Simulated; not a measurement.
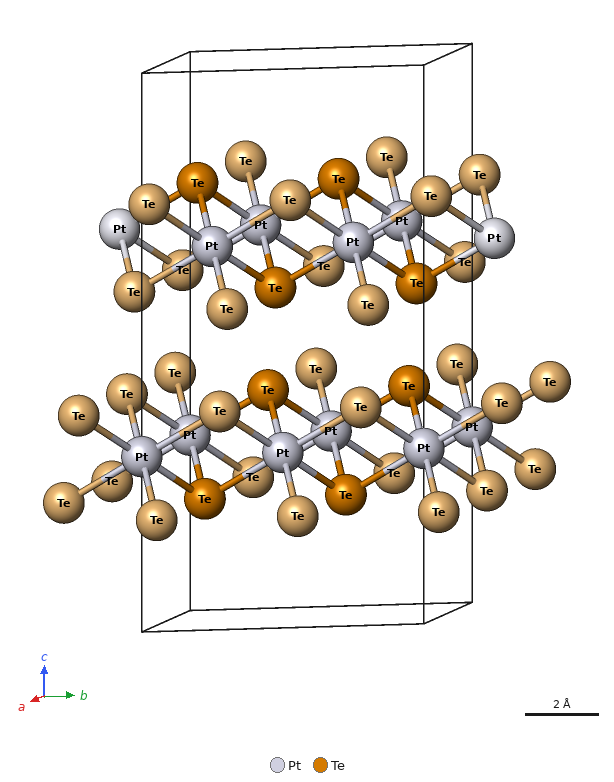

Figure 1. The structure as given in the input (ball-and-stick view of the 1 × 2 repeat of the cell, with the vacuum cut short, seen slightly off an axis; neighbours outside the cell are drawn fainter). An atom can appear more than once, as a periodic image.

**Geometry relaxation of PtTe$_{2}$ (part 1 of 2)**

PtTe$_{2}$ (slab, 6 atoms in the cell), computed with DFT PBE+D3(BJ), scalar-relativistic, plane waves, PAW, PAW set soft_1.

The run did not end well. The input holds or restrains some coordinates. Forces given for the steps count only the free coordinates.

### Input file
```yaml
crystal:
  lattice:
    - [3.9737191314, 0.0, 0.0]
    - [-1.9868595657, 3.4413417153, 0.0]
    - [0.0, 0.0, 23.132510464]
  atoms:
    - { symbol: Pt, position: [0.0, 0.0, 0.2560233094] }
    - { symbol: Te, position: [0.3333333333, 0.6666666667, 0.3161844541] }
    - { symbol: Te, position: [0.6666666667, 0.3333333333, 0.1945314153] }
    - { symbol: Pt, position: [0.0, 0.5, 0.5085578641] }
    - { symbol: Te, position: [0.3333333333, 1.1666666667, 0.5700543528] }
    - { symbol: Te, position: [0.6666666667, 0.8333333333, 0.4483927262] }
basis:
  ecutwfc: 420
kpoints:
  mp_grid: { grid: [9, 9, 1] }
hamiltonian:
  xc: pbe
  pseudopotentials: { kind: paw, paw: { folder: soft_1 } }
  dispersion: d3bj
scf:
  occupations: { method: gaussian, width: 0.05 }
output:
  forces: true
  eigenvalues: true
  write_density: true
  write_potential: true
  elf: true
  volumetric_format: npy
relax:
  adjacent_minimum: "off"
  f_tol: 0.003
  max_steps: 20
  constraints: [{ site: 2 }, { sites: [0, 1, 3, 4, 5], fix: xy }]
efield:
  axis: 3
  dipole_correction: true
  ramp_width: 0.04
```

Hardware: 1 thread of Arm Neoverse V2, 24 GiB of memory available, shared host.

Launch command:
```bash
dft run input.yaml --threads 1 --pin off --max-ram 3072MiB --backend cpu --events-out ev --progress --plain --runs-dir out
```

### Output
```
Engine: dft, aarch64-unknown-linux-gnu
Pseudopotentials: kind: paw
Pseudopotential: Pt, paw, valence charge 18, recommended cutoff 420 eV (normal), [file]
Pseudopotential: Te, paw, valence charge 16, recommended cutoff 420 eV (normal), [file]
Functional definition: PBE
  parameter kappa = 0.804
  parameter beta = 0.06672455060314922
  exchange = pbe_x(kappa = kappa, mu = beta*pi^2/3)
  correlation = pbe_c(beta = beta)
Crystal: 6 atoms, lattice volume = 316.335 Å³
Basis set: ecut = 420 eV, 6269 PW (Γ), exchange–correlation on 54×54×320 points (8 copies of the dense FFT grid, shifted against one another)
Bands: 60, of which v1, the nominal top of the filled ones, is band 50 counted from 1 (49 counted from 0)
Symmetry: 2 space group operations
Space group: Cm (ITA 8), of the structure as read, at distance tolerance 6.8e-5 Å
k-points: 25 of 81 (time reversal used)
Non-local potential: Pt, projectors of the file, l = 0: 3, l = 1: 2, l = 2: 2, l = 3: 1
Non-local potential: Te, projectors of the file, l = 0: 2, l = 1: 2, l = 2: 2, l = 3: 1
PAW form: soft (Blöchl's): semilocal exchange-correlation on the pseudo side does not see the compensation charge
PAW one-centre angular grid: Pt, 590 points (default); XC on 64 Gauss nodes
PAW one-centre angular grid: Te, 590 points (default); XC on 64 Gauss nodes
Initial density: superposition of atomic densities (neutral atoms: chi_scale 0, normalization atom)
Initial wavefunctions: pseudopotential atomic-orbital guess
Functional: x = pbe(κ = 0.804, μ = 0.2195149727645171), c = pbe(β = 0.06672455060314922)
SCF iter   1: F=—  HF=-52974.953362 eV  |F-HF|=—  |Δ(HF+E_count)|=         —  Δρ=3.81e-2  dr2=4.23e0  ethr=3.10e-3  p=-0.000 e·Å  D=-1.56e-6 V/Å  ΔV_dip=0.00 eV  dr2_dipole=5.19e-7  V_vac-E_F(+/−)=4.29/4.29 eV  ⟨swp⟩=10.9  Hψ=6879  notcnv=0  defer=11
efield: sawtooth ramp at fractional position 0.8623 (placed from the atoms, in the widest stretch of the axis that holds none; the zero of the levels goes with the place), width 0.0400; the density the first Hamiltonian is built on has a dipole p = -0.000 e·Å; the dipole correction subtracts the counter field D = -1.56e-6 V/Å, which shifts the + side's vacuum level by +0.00 eV against the − side's; the planar-averaged density in the ramp window peaks in size at 2.1e-6 e/Å³
preconditioner: auto → LDOS  [metal: Δε(μ)=0.051 eV  Ē_g=8.466 eV  σ=0.050 eV  W_gap=0.46  n_scr=70 (ndim 8)  ℏωp=13.8 eV  f_vac=0.481  D(μ)=2.12/eV (n_scr^D=8)  β→1.0]
SCF iter   2: F=—  HF=-52974.715761 eV  |F-HF|=—  |Δ(HF+E_count)|=   2.38e-1  Δρ=2.49e-2  dr2=2.24e0  ethr=3.10e-3  p=0.000 e·Å  D=8.91e-6 V/Å  ΔV_dip=-0.00 eV  dr2_dipole=1.13e-7  V_vac-E_F(+/−)=4.24/4.24 eV  ⟨swp⟩=3.1  Hψ=3232  notcnv=0  defer=110
SCF iter   3: F=—  HF=-52974.180722 eV  |F-HF|=—  |Δ(HF+E_count)|=   5.35e-1  Δρ=3.29e-3  dr2=3.53e-2  ethr=2.24e-3  p=0.000 e·Å  D=2.72e-5 V/Å  ΔV_dip=-0.00 eV  dr2_dipole=1.26e-6  V_vac-E_F(+/−)=4.27/4.27 eV  ⟨swp⟩=2.8  Hψ=2885  notcnv=0  defer=113
SCF iter   4: F=—  HF=-52974.172453 eV  |F-HF|=—  |Δ(HF+E_count)|=   8.27e-3  Δρ=9.22e-4  dr2=4.43e-3  ethr=3.53e-5  p=0.000 e·Å  D=1.71e-5 V/Å  ΔV_dip=-0.00 eV  dr2_dipole=3.65e-7  V_vac-E_F(+/−)=4.23/4.23 eV  ⟨swp⟩=3.2  Hψ=3261  notcnv=0  defer=113
SCF iter   5: F=—  HF=-52974.171580 eV  |F-HF|=—  |Δ(HF+E_count)|=   8.74e-4  Δρ=2.21e-4  dr2=2.86e-4  ethr=4.43e-6  p=0.000 e·Å  D=1.17e-5 V/Å  ΔV_dip=-0.00 eV  dr2_dipole=2.41e-7  V_vac-E_F(+/−)=4.23/4.23 eV  ⟨swp⟩=2.1  Hψ=2456  notcnv=0  defer=113
SCF iter   6: F=—  HF=-52974.171634 eV  |F-HF|=—  |Δ(HF+E_count)|=   5.40e-5  Δρ=6.88e-5  dr2=3.86e-5  ethr=2.86e-7  p=0.000 e·Å  D=1.82e-6 V/Å  ΔV_dip=-0.00 eV  dr2_dipole=4.25e-8  V_vac-E_F(+/−)=4.23/4.23 eV  ⟨swp⟩=2.0  Hψ=1868  notcnv=0  defer=113
SCF iter   7: F=—  HF=-52974.171706 eV  |F-HF|=—  |Δ(HF+E_count)|=   7.23e-5  Δρ=3.03e-5  dr2=4.94e-6  ethr=3.86e-8  p=-0.000 e·Å  D=-6.84e-7 V/Å  ΔV_dip=0.00 eV  dr2_dipole=1.29e-8  V_vac-E_F(+/−)=4.23/4.23 eV  ⟨swp⟩=2.0  Hψ=1984  notcnv=0  defer=113
SCF iter   8: F=—  HF=-52974.171706 eV  |F-HF|=—  |Δ(HF+E_count)|=   1.12e-7  Δρ=8.82e-6  dr2=5.43e-7  ethr=4.94e-9  p=-0.000 e·Å  D=-3.72e-6 V/Å  ΔV_dip=0.00 eV  dr2_dipole=1.40e-9  V_vac-E_F(+/−)=4.22/4.22 eV  ⟨swp⟩=2.0  Hψ=2465  notcnv=0  defer=113
iter 9 did not close the SCF: its close was put off until two iterations running show no level that it waits for move by more than its bar (scf_convergence_deferred on its scf_iter line)
SCF iter   9: F=-52974.171706 eV  HF=-52974.171706 eV  |F-HF|=7.92e-8  |Δ(HF+E_count)|=   3.08e-7  Δρ=2.88e-6  dr2=4.46e-8  ethr=2.25e-10  p=-0.000 e·Å  D=-3.99e-6 V/Å  ΔV_dip=0.00 eV  dr2_dipole=6.24e-10  V_vac-E_F(+/−)=4.22/4.22 eV  ⟨swp⟩=21.7  Hψ=13569  notcnv=0
iter 10 did not close the SCF: its close was put off until two iterations running show no level that it waits for move by more than its bar (scf_convergence_deferred on its scf_iter line)
SCF iter  10: F=-52974.171706 eV  HF=-52974.171706 eV  |F-HF|=1.09e-10  |Δ(HF+E_count)|=   9.49e-8  Δρ=1.19e-6  dr2=8.17e-9  ethr=4.46e-11  p=-0.000 e·Å  D=-4.48e-6 V/Å  ΔV_dip=0.00 eV  dr2_dipole=1.18e-10  V_vac-E_F(+/−)=4.22/4.22 eV  ⟨swp⟩=11.6  Hψ=10636  notcnv=0
SCF iter  11: F=-52974.171706 eV  HF=-52974.171706 eV  |F-HF|=4.51e-10  |Δ(HF+E_count)|=   3.27e-9  Δρ=3.89e-7  dr2=1.04e-9  ethr=8.17e-12  p=-0.000 e·Å  D=-4.61e-6 V/Å  ΔV_dip=0.00 eV  dr2_dipole=4.55e-11  V_vac-E_F(+/−)=4.22/4.22 eV  ⟨swp⟩=8.3  Hψ=9596  notcnv=0
SCF 1 converged in 11 iterations: F = -52974.171706 eV  dr2 = 1.04e-9
  greatest PAW one-centre occupation: 1.000 electrons in one spin orbital (limit 2), on the Pt atom at site 0 (counted from 0), in its partial waves of l = 0
relax step   1: F+E_penalty+E_count = -52974.17170611 eV  Δ(F+E_penalty+E_count) = +0.000e0 eV  max|allowed force component| = 5.496e-2 eV/Å  Δτ_max = 0.0000 Å  (11 SCF iters, dr2 threshold 2.25e-7 eV, accepted)
Initial density: handed on by an earlier stage of this run
Initial wavefunctions: those handed on with the density
iter 1 solved again at ethr=1.55e-4 eV; its pass at ethr=3.10e-3 eV (dr2=1.55e-1 eV) is discarded
SCF iter   1: F=—  HF=-52974.184712 eV  |F-HF|=—  |Δ(HF+E_count)|=         —  Δρ=1.17e-2  dr2=1.54e-1  ethr=1.55e-4  p=-0.000 e·Å  D=-2.25e-6 V/Å  ΔV_dip=0.00 eV  dr2_dipole=8.19e-4  V_vac-E_F(+/−)=4.21/4.21 eV  ⟨swp⟩=1.4  Hψ=5969  notcnv=0  defer=110
efield: sawtooth ramp at fractional position 0.8623 (handed on by an earlier solve), width 0.0400; the density the first Hamiltonian is built on has a dipole p = -0.000 e·Å; the dipole correction subtracts the counter field D = -2.25e-6 V/Å, which shifts the + side's vacuum level by +0.00 eV against the − side's; the planar-averaged density in the ramp window peaks in size at 3.9e-6 e/Å³
preconditioner: auto → LDOS  [metal: Δε(μ)=0.021 eV  Ē_g=8.519 eV  σ=0.050 eV  W_gap=0.23  n_scr=70 (ndim 8)  ℏωp=13.8 eV  f_vac=0.480  D(μ)=2.68/eV (n_scr^D=8)  β→1.0]
SCF iter   2: F=—  HF=-52974.189340 eV  |F-HF|=—  |Δ(HF+E_count)|=   4.63e-3  Δρ=3.03e-3  dr2=6.00e-2  ethr=1.54e-4  p=-0.001 e·Å  D=-3.66e-4 V/Å  ΔV_dip=0.01 eV  dr2_dipole=3.10e-3  V_vac-E_F(+/−)=4.24/4.23 eV  ⟨swp⟩=2.6  Hψ=2708  notcnv=0  defer=110
SCF iter   3: F=—  HF=-52974.176125 eV  |F-HF|=—  |Δ(HF+E_count)|=   1.32e-2  Δρ=1.17e-3  dr2=1.06e-2  ethr=6.00e-5  p=-0.001 e·Å  D=-7.58e-4 V/Å  ΔV_dip=0.02 eV  dr2_dipole=1.91e-4  V_vac-E_F(+/−)=4.23/4.21 eV  ⟨swp⟩=2.1  Hψ=2678  notcnv=0  defer=110
SCF iter   4: F=—  HF=-52974.173896 eV  |F-HF|=—  |Δ(HF+E_count)|=   2.23e-3  Δρ=2.56e-4  dr2=4.04e-4  ethr=1.06e-5  p=-0.001 e·Å  D=-3.88e-4 V/Å  ΔV_dip=0.01 eV  dr2_dipole=1.51e-6  V_vac-E_F(+/−)=4.22/4.21 eV  ⟨swp⟩=2.0  Hψ=2477  notcnv=0  defer=110
SCF iter   5: F=—  HF=-52974.173814 eV  |F-HF|=—  |Δ(HF+E_count)|=   8.20e-5  Δρ=5.29e-5  dr2=3.64e-5  ethr=4.04e-7  p=-0.001 e·Å  D=-3.91e-4 V/Å  ΔV_dip=0.01 eV  dr2_dipole=5.85e-6  V_vac-E_F(+/−)=4.22/4.21 eV  ⟨swp⟩=2.0  Hψ=2539  notcnv=0  defer=110
SCF iter   6: F=—  HF=-52974.173872 eV  |F-HF|=—  |Δ(HF+E_count)|=   5.82e-5  Δρ=2.19e-5  dr2=8.01e-6  ethr=3.64e-8  p=-0.001 e·Å  D=-3.61e-4 V/Å  ΔV_dip=0.01 eV  dr2_dipole=3.51e-6  V_vac-E_F(+/−)=4.22/4.21 eV  ⟨swp⟩=2.0  Hψ=2424  notcnv=0  defer=111
SCF iter   7: F=—  HF=-52974.173872 eV  |F-HF|=—  |Δ(HF+E_count)|=   1.09e-7  Δρ=7.69e-6  dr2=1.33e-6  ethr=8.01e-9  p=-0.001 e·Å  D=-3.90e-4 V/Å  ΔV_dip=0.01 eV  dr2_dipole=6.47e-7  V_vac-E_F(+/−)=4.22/4.21 eV  ⟨swp⟩=2.0  Hψ=1819  notcnv=0  defer=111
SCF iter   8: F=—  HF=-52974.173872 eV  |F-HF|=—  |Δ(HF+E_count)|=   7.07e-8  Δρ=3.64e-6  dr2=2.11e-7  ethr=1.33e-9  p=-0.001 e·Å  D=-4.11e-4 V/Å  ΔV_dip=0.01 eV  dr2_dipole=1.18e-7  V_vac-E_F(+/−)=4.22/4.21 eV  ⟨swp⟩=2.0  Hψ=1803  notcnv=0  defer=111
iter 9 did not close the SCF: its close was put off until two iterations running show no level that it waits for move by more than its bar (scf_convergence_deferred on its scf_iter line)
SCF iter   9: F=-52974.173872 eV  HF=-52974.173872 eV  |F-HF|=1.99e-8  |Δ(HF+E_count)|=   3.09e-8  Δρ=1.46e-6  dr2=2.69e-8  ethr=1.89e-10  p=-0.001 e·Å  D=-4.26e-4 V/Å  ΔV_dip=0.01 eV  dr2_dipole=1.14e-8  V_vac-E_F(+/−)=4.22/4.21 eV  ⟨swp⟩=19.2  Hψ=11620  notcnv=0
iter 10 did not close the SCF: its close was put off until two iterations running show no level that it waits for move by more than its bar (scf_convergence_deferred on its scf_iter line)
SCF iter  10: F=-52974.173872 eV  HF=-52974.173872 eV  |F-HF|=2.26e-10  |Δ(HF+E_count)|=   1.01e-8  Δρ=4.70e-7  dr2=1.30e-9  ethr=2.69e-11  p=-0.001 e·Å  D=-4.32e-4 V/Å  ΔV_dip=0.01 eV  dr2_dipole=1.11e-10  V_vac-E_F(+/−)=4.22/4.21 eV  ⟨swp⟩=8.2  Hψ=9747  notcnv=0
SCF iter  11: F=-52974.173872 eV  HF=-52974.173872 eV  |F-HF|=8.00e-11  |Δ(HF+E_count)|=  5.97e-10  Δρ=1.85e-7  dr2=1.71e-10  ethr=1.30e-12  p=-0.001 e·Å  D=-4.33e-4 V/Å  ΔV_dip=0.01 eV  dr2_dipole=3.92e-11  V_vac-E_F(+/−)=4.22/4.21 eV  ⟨swp⟩=6.5  Hψ=8798  notcnv=0
SCF 2 converged in 11 iterations: F = -52974.173872 eV  dr2 = 1.71e-10
relax step   2: F+E_penalty+E_count = -52974.17387178 eV  Δ(F+E_penalty+E_count) = -2.166e-3 eV  max|allowed force component| = 2.417e-1 eV/Å  Δτ_max = 0.1949 Å  (11 SCF iters, dr2 threshold 1.89e-7 eV, accepted)
SCF iter   1: F=—  HF=-52974.180958 eV  |F-HF|=—  |Δ(HF+E_count)|=         —  Δρ=1.71e-3  dr2=5.19e-3  ethr=4.08e-5  p=-0.001 e·Å  D=-4.32e-4 V/Å  ΔV_dip=0.01 eV  dr2_dipole=4.41e-4  V_vac-E_F(+/−)=4.24/4.23 eV  ⟨swp⟩=4.5  Hψ=3416  notcnv=0  defer=113
efield: sawtooth ramp at fractional position 0.8623 (handed on by an earlier solve), width 0.0400; the density the first Hamiltonian is built on has a dipole p = -0.001 e·Å; the dipole correction subtracts the counter field D = -4.32e-4 V/Å, which shifts the + side's vacuum level by +0.01 eV against the − side's; the planar-averaged density in the ramp window peaks in size at 5.8e-6 e/Å³
preconditioner: auto → LDOS  [insulator: Δε(μ)=0.054 eV  Ē_g=8.495 eV  σ=0.050 eV  W_gap=0.51  n_scr=70 (ndim 8)  ℏωp=13.8 eV  f_vac=0.480  D(μ)=2.61/eV (n_scr^D=8)  ε∞_Penn≈3.7  β→1.0]
SCF iter   2: F=—  HF=-52974.180719 eV  |F-HF|=—  |Δ(HF+E_count)|=   2.39e-4  Δρ=4.82e-4  dr2=1.60e-3  ethr=5.19e-6  p=-0.001 e·Å  D=-5.46e-4 V/Å  ΔV_dip=0.01 eV  dr2_dipole=5.38e-5  V_vac-E_F(+/−)=4.23/4.22 eV  ⟨swp⟩=2.0  Hψ=2849  notcnv=0  defer=113
SCF iter   3: F=—  HF=-52974.180503 eV  |F-HF|=—  |Δ(HF+E_count)|=   2.16e-4  Δρ=2.00e-4  dr2=4.32e-4  ethr=1.60e-6  p=-0.000 e·Å  D=-2.02e-4 V/Å  ΔV_dip=0.00 eV  dr2_dipole=6.50e-5  V_vac-E_F(+/−)=4.23/4.23 eV  ⟨swp⟩=2.0  Hψ=2605  notcnv=0  defer=113
SCF iter   4: F=—  HF=-52974.180436 eV  |F-HF|=—  |Δ(HF+E_count)|=   6.67e-5  Δρ=6.25e-5  dr2=5.58e-5  ethr=4.32e-7  p=-0.000 e·Å  D=-1.46e-4 V/Å  ΔV_dip=0.00 eV  dr2_dipole=1.86e-5  V_vac-E_F(+/−)=4.23/4.23 eV  ⟨swp⟩=2.0  Hψ=1814  notcnv=0  defer=113
SCF iter   5: F=—  HF=-52974.180432 eV  |F-HF|=—  |Δ(HF+E_count)|=   4.42e-6  Δρ=1.93e-5  dr2=9.84e-6  ethr=5.58e-8  p=-0.000 e·Å  D=-7.91e-5 V/Å  ΔV_dip=0.00 eV  dr2_dipole=4.37e-6  V_vac-E_F(+/−)=4.23/4.23 eV  ⟨swp⟩=2.5  Hψ=1921  notcnv=0  defer=113
SCF iter   6: F=-52974.180430 eV  HF=-52974.180431 eV  |F-HF|=7.43e-7  |Δ(HF+E_count)|=   7.26e-7  Δρ=7.43e-6  dr2=6.86e-7  ethr=3.65e-9  p=-0.000 e·Å  D=-2.21e-5 V/Å  ΔV_dip=0.00 eV  dr2_dipole=2.03e-7  V_vac-E_F(+/−)=4.23/4.23 eV  ⟨swp⟩=20.7  Hψ=13573  notcnv=0
SCF 3 converged in 6 iterations: F = -52974.180430 eV  dr2 = 6.86e-7
relax step   3: F+E_penalty+E_count = -52974.18043025 eV  Δ(F+E_penalty+E_count) = -6.558e-3 eV  max|allowed force component| = 8.959e-3 eV/Å  Δτ_max = 0.0447 Å  (6 SCF iters, dr2 threshold 3.65e-6 eV, accepted)
iter 1 solved again at ethr=6.85e-10 eV; its pass at ethr=3.10e-3 eV (dr2=6.85e-7 eV) is discarded
```
